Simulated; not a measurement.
# N on the Au(100) surface

N atoms on one face of an Au(100) slab of four planes, one for every four atoms of the outermost plane. The atoms were relaxed with PBEsol. Deeper planes are drawn paler.

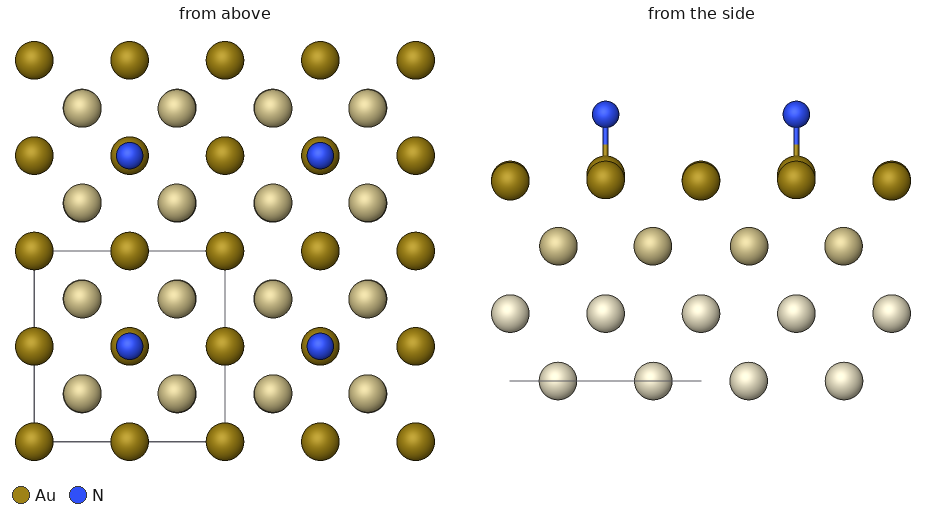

Each N sits on top of one atom, 1.95 Å above the outermost plane of Au, with N–Au distances of 1.83 Å. Whether another site would be lower in energy isn't told by this run.

The run (relaxation of atoms and DOS, PBEsol, Au16N, 17 atoms, k-mesh 5×5×1, cutoff 420 eV) took 3.2 min on 4 threads of Arm Neoverse V1, shared host.
